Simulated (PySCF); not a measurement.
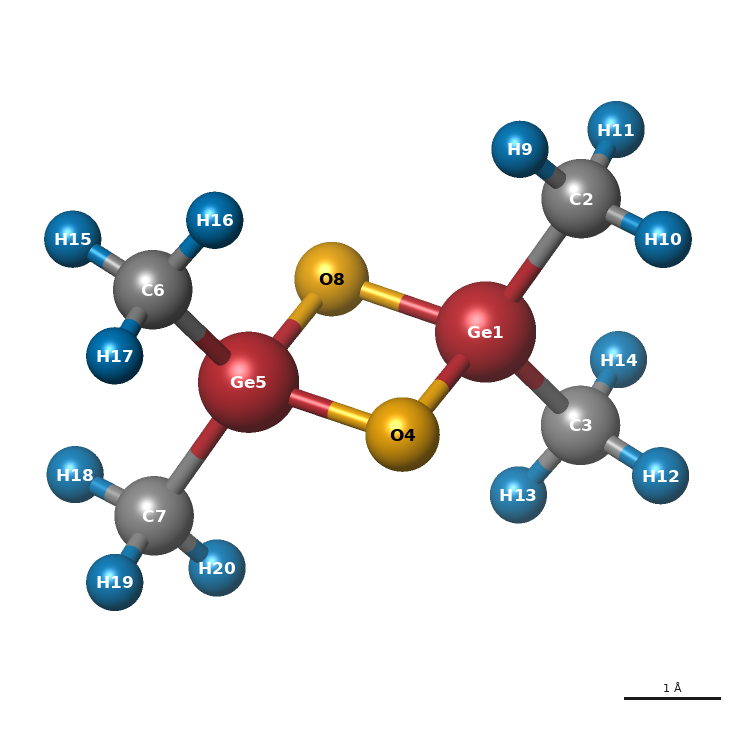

Numbered structure. The geometry was computed by an optimisation with PBE0-D3(BJ)/def2-SVP. No frequency run is at hand to confirm it as a minimum.

Give these bond angles: Ge1–C2–H9, Ge1–C3–H12, Ge1–C3–H13, Ge1–C3–H14, Ge1–O8–Ge5, C2–Ge1–O8, C3–Ge1–O8, Ge5–C6–H15, Ge5–C6–H16, Ge5–C7–H20, C6–Ge5–C7, C6–Ge5–O8.

```
     angle  degrees
 Ge1–C2–H9    109.8
Ge1–C3–H12    110.1
Ge1–C3–H13    110.0
Ge1–C3–H14    110.1
Ge1–O8–Ge5     92.1
 C2–Ge1–O8    113.0
 C3–Ge1–O8    112.9
Ge5–C6–H15    110.2
Ge5–C6–H16    109.8
Ge5–C7–H20    109.8
 C6–Ge5–C7    114.5
 C6–Ge5–O8    113.1
```

Timing: the PBE0-D3(BJ)/def2-SVP geometry optimisation behind this (20 atoms in its input) took 1.9 min of wall time on 2 threads of Intel Xeon Platinum 8581C, with a peak memory of 1.2 GiB. The host was shared with other jobs.
